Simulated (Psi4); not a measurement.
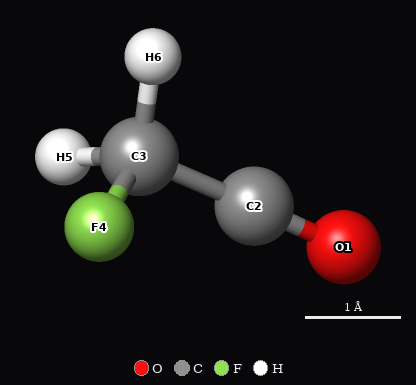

**Figure 1.** The structure as given in the input (ball-and-stick view, seen at a tilt; atoms are numbered from 1 in the order of the input). Bond lengths as drawn: C–C 1.42 Å, C–F 1.35 Å, C–H 1.11 Å and C–O 1.11 Å.

**Excited-state calculation of C2H2FO (charge +1)**

C2H2FO, charge +1, SMILES [O+]#CCF, computed with TDDFT (PBE)/6-31G*, RKS (Psi4 1.11).

The geometry comes from this level: GFN2-xTB.

Input (c2h2fo.inp)
```python
memory 1600 MB

molecule m {
  1 1
  O     -1.265800    -1.593990     0.417170
  C     -0.611290    -0.722430     0.216160
  C      0.249990     0.369390    -0.063400
  F      1.209080     0.002270    -0.941840
  H      0.742170     0.725860     0.870880
  H     -0.324150     1.218910    -0.498970
  symmetry c1
}

set basis 6-31G*
set puream true
set scf_type pk
set dft_radial_points 99
set dft_spherical_points 590
set save_jk true

from psi4.driver.procrouting.response.scf_response import tdscf_excitations
e_tot, wfn = energy("pbe", return_wfn=True)
states = tdscf_excitations(wfn, states=8, tda=False)
```

Launch command:
```bash
psi4 -i c2h2fo.inp -o c2h2fo.out -n 1
```

The program's output
```
Psi4 1.11 release

   => Loading Basis Set <=

    Name: 6-31G*
    Role: ORBITAL
    Keyword: BASIS

         ---------------------------------------------------------
                                   SCF
                              RKS Reference
                        1 Threads,   1525 MiB Core
         ---------------------------------------------------------

  ==> Geometry <==

    Molecular point group: c1
    Full point group: C1

    Geometry (in Angstrom), charge = 1, multiplicity = 1:

       Center              X                  Y                   Z               Mass
    ------------   -----------------  -----------------  -----------------  -----------------
         O           -1.246293316778    -1.139481414295     0.564901024033    15.994914619570
         C           -0.591783316778    -0.267921414295     0.363891024033    12.000000000000
         C            0.269496683222     0.823898585705     0.084331024033    12.000000000000
         F            1.228586683222     0.456778585705    -0.794108975967    18.998403162730
         H            0.761676683222     1.180368585705     1.018611024033     1.007825032230
         H           -0.304643316778     1.673418585705    -0.351238975967     1.007825032230

  Running in c1 symmetry.

  Rotational constants: A =      1.21018  B =      0.16073  C =      0.14592 [cm^-1]
  Rotational constants: A =  36280.30275  B =   4818.69267  C =   4374.56976 [MHz]
  Nuclear repulsion =  108.357207028323501

  Charge       = 1
  Multiplicity = 1
  Electrons    = 30
  Nalpha       = 15
  Nbeta        = 15

  ==> Algorithm <==

  SCF Algorithm Type is PK.
  DIIS enabled.
  MOM disabled.
  Fractional occupation disabled.
  Guess Type is SAD.
  Energy threshold   = 1.00e-06
  Density threshold  = 1.00e-06
  Integral threshold = 1.00e-12

  ==> Primary Basis <==

  Basis Set: 6-31G*
    Blend: 6-31G*
    Number of shells: 28
    Number of basis functions: 60
    Number of Cartesian functions: 64
    Spherical Harmonics?: true
    Max angular momentum: 2

  ==> DFT Potential <==

   => LibXC <=

    Version 7.1.2

   => Composite Functional: PBE <=

    PBE GGA Exchange-Correlation Functional

    Deriv               =              1
    GGA                 =           TRUE
    Meta                =          FALSE

    Exchange Hybrid     =          FALSE
    MP2 Hybrid          =          FALSE

   => Exchange Functionals <=

    1.0000     XC_GGA_X_PBE

   => Correlation Functionals <=

    1.0000     XC_GGA_C_PBE

   => LibXC Density Thresholds  <==

    XC_GGA_C_PBE:  1.00E-12
    XC_GGA_X_PBE:  1.00E-15

   => Molecular Quadrature <=

    Radial Scheme          =       TREUTLER
    Pruning Scheme         =           NONE
    Nuclear Scheme         =       TREUTLER

    Blocking Scheme        =         OCTREE
    BS radius alpha        =              1
    Pruning alpha          =              1
    Radial Points          =             99
    Spherical Points       =            590
    Total Points           =         331406
    Total Blocks           =           2436
    Max Points             =            256
    Max Functions          =             59
    Weights Tolerance      =       1.00E-15

  ==> Integral Setup <==

  Using in-core PK algorithm.
   Calculation information:
      Number of atoms:                   6
      Number of AO shells:              28
      Number of primitives:             68
      Number of atomic orbitals:        64
      Number of basis functions:        60

      Integral cutoff                 1.00e-12
      Number of threads:                 1

  Performing in-core PK
  Using 3350730 doubles for integral storage.
  We computed 78771 shell quartets total.
  Whereas there are 82621 unique shell quartets.

  ==> DiskJK: Disk-Based J/K Matrices <==

    J tasked:                  Yes
    K tasked:                   No
    wK tasked:                  No
    Memory [MiB]:              630
    Schwarz Cutoff:          1E-12

  Cached 100.0% of DFT collocation blocks in 0.502 [GiB].

  Minimum eigenvalue in the overlap matrix is 3.6867194971E-03.
  Reciprocal condition number of the overlap matrix is 8.3775354294E-04.
    Using symmetric orthogonalization.

  ==> Pre-Iterations <==

  SCF Guess: Superposition of Atomic Densities via on-the-fly atomic UHF (no occupation information).

   -------------------------
    Irrep   Nso     Nmo
   -------------------------
     A         60      60
   -------------------------
    Total      60      60
   -------------------------

  ==> Iterations <==

                        Total Energy        Delta E     RMS |[F,P]|

   @RKS iter SAD:  -251.92522951407025   -2.51925e+02   0.00000e+00
   @RKS iter   1:  -251.76280526587379    1.62424e-01   7.14445e-03 DIIS/ADIIS
   @RKS iter   2:  -251.52943604478449    2.33369e-01   1.50026e-02 DIIS/ADIIS
   @RKS iter   3:  -251.80626975686948   -2.76834e-01   4.52692e-03 DIIS/ADIIS
   @RKS iter   4:  -251.83779969209226   -3.15299e-02   1.00539e-03 DIIS/ADIIS
   @RKS iter   5:  -251.83923000280345   -1.43031e-03   2.68314e-04 DIIS/ADIIS
   @RKS iter   6:  -251.83932563080671   -9.56280e-05   1.18621e-04 DIIS/ADIIS
   @RKS iter   7:  -251.83934209597828   -1.64652e-05   2.62386e-05 DIIS
   @RKS iter   8:  -251.83934345756148   -1.36158e-06   4.82632e-06 DIIS
   @RKS iter   9:  -251.83934349372032   -3.61588e-08   6.30197e-07 DIIS
  Energy and wave function converged.

  ==> Post-Iterations <==

   Electrons on quadrature grid:
      Ntotal   =   30.0000001524 ; deviation = 1.524e-07

    Orbital Energies [Eh]
    ---------------------

    Doubly Occupied:

       1A    -24.525930     2A    -19.197626     3A    -10.361366
       4A    -10.281544     5A     -1.396555     6A     -1.369789
       7A     -1.009580     8A     -0.801689     9A     -0.762426
      10A     -0.760592    11A     -0.751511    12A     -0.701420
      13A     -0.695444    14A     -0.575507    15A     -0.551387

    Virtual:

      16A     -0.391941    17A     -0.365819    18A     -0.198916
      19A     -0.127426    20A     -0.116517    21A     -0.107300
      22A      0.028891    23A      0.189080    24A      0.196083
      25A      0.249276    26A      0.268471    27A      0.396241
      28A      0.412766    29A      0.467979    30A      0.496746
      31A      0.539380    32A      0.643301    33A      0.660308
      34A      0.665989    35A      0.882172    36A      0.932936
      37A      0.941465    38A      1.007823    39A      1.064805
      40A      1.073782    41A      1.099616    42A      1.115859
      43A      1.365095    44A      1.424267    45A      1.455252
      46A      1.475259    47A      1.514925    48A      1.572715
      49A      1.583161    50A      1.724297    51A      1.777290
      52A      1.815365    53A      1.845436    54A      2.012604
      55A      2.093449    56A      2.433394    57A      2.477077
      58A      2.621477    59A      2.718731    60A      2.837600

    Final Occupation by Irrep:
              A
    DOCC [    15 ]
    NA   [    15 ]
    NB   [    15 ]

  @RKS Final Energy:  -251.83934349372032

   => Energetics <=

    Nuclear Repulsion Energy =            108.3572070283235007
    One-Electron Energy =                -551.4779982580871547
    Two-Electron Energy =                 221.2786942934787362
    DFT Exchange-Correlation Energy =     -29.9972465574354032
    Empirical Dispersion Energy =           0.0000000000000000
    VV10 Nonlocal Energy =                  0.0000000000000000
    Total Energy =                       -251.8393434937203210

Computation Completed

Properties will be evaluated at   0.000000,   0.000000,   0.000000 [a0]

Properties computed using the SCF density matrix

 Multipole Moments:

 ------------------------------------------------------------------------------------
     Multipole            Electronic (a.u.)      Nuclear  (a.u.)        Total (a.u.)
 ------------------------------------------------------------------------------------

 L = 1.  Multiply by 2.5417464519 to convert [e a0] to [Debye]
 Dipole X            :          0.0600773           -0.7365261           -0.6764488
 Dipole Y            :         -1.5818559            2.2389591            0.6571033
 Dipole Z            :         -0.6158951            1.3774814            0.7615863
 Magnitude           :                                                    1.2121804

 ------------------------------------------------------------------------------------

	total time  =          5 seconds =       0.08 minutes

******************************************************************************************
**********                               WARNING                                **********
**********       The names of excited state variables changed between 1.5       **********
**********     and 1.6. For a quick solution, remove the symmetry specifier     **********
**********   from the variable name. For full details, see 'Notes on Psivars'   **********
**********                        in the documentation.                         **********
******************************************************************************************

         ---------------------------------------------------------
                         TDSCF excitation energies
         ---------------------------------------------------------

  ==> Options <==

     Residual threshold  : 1.0000e-04
     Initial guess       : denominators
     Reference           : RHF
     Solver type         : RPA (Hamiltonian)

  ==> Requested Excitations <==

      8 singlet states with A symmetry

  ==> Seeking the lowest 8 singlet states with A symmetry

                        Generalized Hamiltonian Solver

  ==> Options <==

    Max number of iterations        = 60
    Eigenvector tolerance           = 1.0000e-04
    Max number of expansion vectors = 1600

  => Iterations <=
                              Max[D[value]]     Max[|R|]   # vectors
  HamiltonianSolver iter   1:   3.55951e-01  1.51378e-01     32
  HamiltonianSolver iter   2:   5.95622e-03  5.14118e-02     40
  HamiltonianSolver iter   3:   4.16121e-04  1.33779e-02     56
  HamiltonianSolver iter   4:   1.92858e-05  2.89584e-03     72
  HamiltonianSolver iter   5:   8.98452e-07  9.88952e-04     88
  HamiltonianSolver iter   6:   7.18069e-08  2.81870e-04     96
  HamiltonianSolver iter   7:   3.99320e-09  9.00479e-05     98      Converged

******************************************************************************************
**********                               WARNING                                **********
**********  Length-gauge rotatory strengths are **NOT** gauge-origin invariant  **********
******************************************************************************************

                                    Excitation Energy         Total Energy        Oscillator Strength             Rotatory Strength
     #   Sym: GS->ES (Trans)        au              eV              au          au (length)    au (velocity)    au (length)    au (velocity)
    ---- -------------------- --------------- --------------- --------------- --------------- --------------- --------------- ---------------
     1        A->A (1 A)       0.16371         4.45469        -251.67564       0.0002          0.0010         -0.0000          0.0000
     2        A->A (1 A)       0.19304         5.25284        -251.64631       0.0044          0.0019         -0.0000         -0.0000
     3        A->A (1 A)       0.19874         5.40805        -251.64060       0.0356          0.0224         -0.0002         -0.0001
     4        A->A (1 A)       0.21492         5.84839        -251.62442       0.0038          0.0055          0.0003          0.0002
     5        A->A (1 A)       0.30805         8.38243        -251.53129       0.0032          0.0039         -0.0001         -0.0001
     6        A->A (1 A)       0.33182         9.02919        -251.50753       0.0273          0.0298          0.0001          0.0001
     7        A->A (1 A)       0.34135         9.28871        -251.49799       0.0038          0.0044         -0.0001         -0.0001
     8        A->A (1 A)       0.35539         9.67063        -251.48395       0.0142          0.0075          0.0003          0.0003

Contributing excitations and de-excitations
Only contributions with abs(coeff) > 1.00e-01 will be printed:

Excited State    1 (1 A):   0.16371 au   278.32 nm f = 0.0002
  Sums of squares: Xssq =  1.000433e+00; Yssq =  4.328557e-04; Xssq - Yssq =  1.000000e+00
     15a  ->  16a     0.999637 (99.927%)

Excited State    2 (1 A):   0.19304 au   236.03 nm f = 0.0044
  Sums of squares: Xssq =  1.001782e+00; Yssq =  1.782376e-03; Xssq - Yssq =  1.000000e+00
     14a  ->  16a    -0.953603 (90.936%)
     15a  ->  17a    -0.291144 ( 8.476%)

Excited State    3 (1 A):   0.19874 au   229.26 nm f = 0.0356
  Sums of squares: Xssq =  1.003456e+00; Yssq =  3.456463e-03; Xssq - Yssq =  1.000000e+00
     12a  ->  16a     0.100681 ( 1.014%)
     13a  ->  17a     0.109902 ( 1.208%)
     14a  ->  16a     0.286978 ( 8.236%)
     15a  ->  17a    -0.945578 (89.412%)

Excited State    4 (1 A):   0.21492 au   212.00 nm f = 0.0038
  Sums of squares: Xssq =  1.000825e+00; Yssq =  8.248255e-04; Xssq - Yssq =  1.000000e+00
     14a  ->  17a    -0.997978 (99.596%)

Excited State    5 (1 A):   0.30805 au   147.91 nm f = 0.0032
  Sums of squares: Xssq =  1.000246e+00; Yssq =  2.460161e-04; Xssq - Yssq =  1.000000e+00
     12a  ->  17a    -0.132997 ( 1.769%)
     13a  ->  16a     0.989703 (97.951%)

Excited State    6 (1 A):   0.33182 au   137.31 nm f = 0.0273
  Sums of squares: Xssq =  1.002087e+00; Yssq =  2.086543e-03; Xssq - Yssq =  1.000000e+00
     12a  ->  16a     0.798065 (63.691%)
     13a  ->  17a    -0.576635 (33.251%)

Excited State    7 (1 A):   0.34135 au   133.48 nm f = 0.0038
  Sums of squares: Xssq =  1.000469e+00; Yssq =  4.690782e-04; Xssq - Yssq =  1.000000e+00
     12a  ->  17a    -0.982354 (96.502%)
     13a  ->  16a    -0.125443 ( 1.574%)

Excited State    8 (1 A):   0.35539 au   128.21 nm f = 0.0142
  Sums of squares: Xssq =  1.000180e+00; Yssq =  1.801836e-04; Xssq - Yssq =  1.000000e+00
     15a  ->  18a    -0.995650 (99.132%)

******************************************************************************************
**********                               WARNING                                **********
**********       The names of excited state variables changed between 1.5       **********
**********     and 1.6. For a quick solution, remove the symmetry specifier     **********
**********   from the variable name. For full details, see 'Notes on Psivars'   **********
**********                        in the documentation.                         **********
******************************************************************************************

    Psi4 run time: 0:00:24.76
```

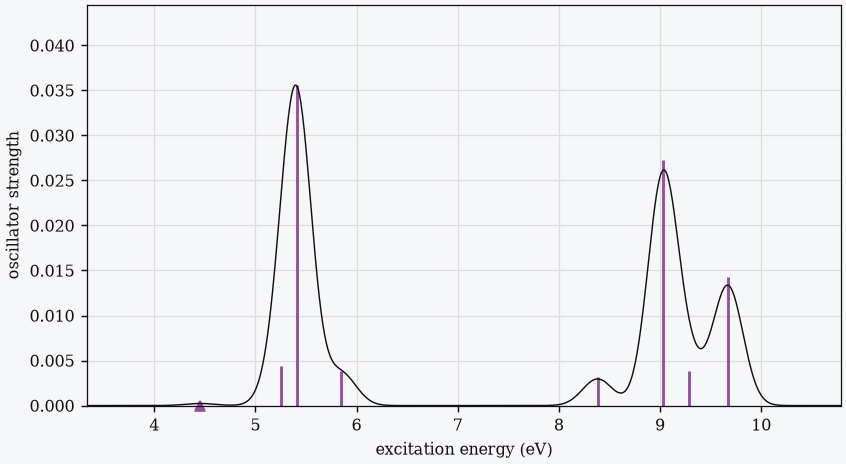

**Figure 2.** Computed excitations as sticks (degenerate states added up, dark ones marked on the axis), with a Gaussian envelope of 0.35 eV full width at half maximum, scaled to the tallest. Of the 8 states the lowest lies at 4.45 eV (f = 0.000); the strongest line is at 5.41 eV, or 229 nm (f = 0.036).

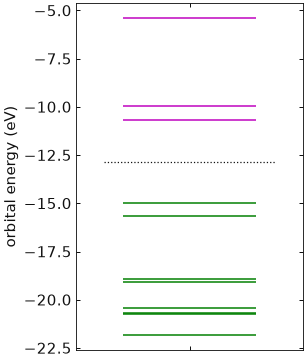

**Figure 3.** Orbital energies near the frontier; the dotted line parts filled from empty levels, and levels within 0.02 eV of each other stand side by side. Highest filled −15.00 eV, lowest empty −10.67 eV, 4.33 eV apart.

Results in brief

| quantity | value |
| --- | --- |
| outcome | converged |
| total energy | −251.839343 hartree |
| basis functions | 60 |
| HOMO | −15.00 eV |
| LUMO | −10.67 eV |
| lowest excitation | 4.45 eV |
| hardware | 1 thread of Intel Xeon (Granite Rapids), 16 GiB of memory available, shared host |
| wall time | 26 s |
| peak memory | 0.78 GiB |
